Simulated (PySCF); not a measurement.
# Single-point calculation of SiNH4ClO

- system: SiNH4ClO, SMILES N[SiH](O)Cl
- method: revPBE/6-31G*, RKS (PySCF 2.14.0)

The geometry comes from this level: PBE0-D4/def2-TZVP.

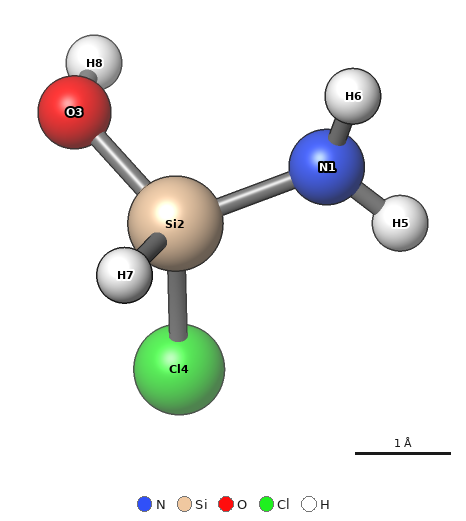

Fig. 1: The structure (ball-and-stick view, seen at a tilt; atoms are numbered from 1 in the order of the input).

Results in brief

- outcome: converged
- total energy: −881.952301 hartree
- basis functions: 72
- HOMO: −6.18 eV
- LUMO: 0.63 eV
- dipole moment: 2.93 D
- hardware: 1 thread of Arm Neoverse V2, 112 GiB of memory available, shared host
- wall time: 16 s
- peak memory: 0.38 GiB

Input file (run.py)
```python
from pyscf import gto, dft

molecule = gto.M(
    atom='''
N     -1.416917     1.673541    -0.546131
Si     0.990972    -0.427456    -0.217885
O      1.041806    -1.627621     2.620861
Cl     0.327112    -3.102174    -2.961012
H     -2.300175     1.885947    -2.216082
H     -1.524820     3.235967     0.534792
H      3.584244     0.523832    -0.583169
H     -0.528178    -2.269939     3.262990
''',
    max_memory=1860,
    verbose=3,
    spin=0,
    charge=0,
    unit='bohr',
    basis='6-31g*',
)

calc0 = dft.RKS(molecule, xc='revpbe')
calc0.conv_tol = 1e-10
calc0.grids.level = 5
calc0.kernel()
if not calc0.converged:
    calc0 = calc0.newton().run(calc0.mo_coeff, calc0.mo_occ)

e_tot = calc0.e_tot
print(f'total energy: {e_tot:.8f} hartree')
```

Command:
```bash
OMP_NUM_THREADS=1 python run.py
```

What the program printed
```
converged SCF energy = -881.952301230913
total energy: -881.95230123 hartree
```

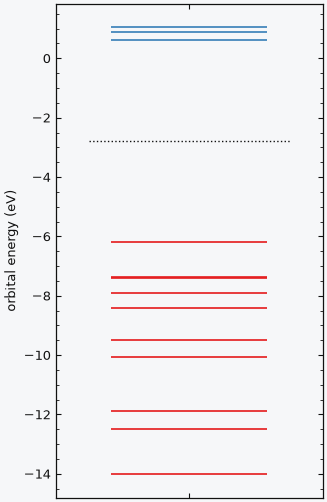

Fig. 2: Orbital energies near the frontier; the dotted line parts filled from empty levels, and levels within 0.02 eV of each other stand side by side. Highest filled −6.18 eV, lowest empty 0.63 eV, 6.81 eV apart.
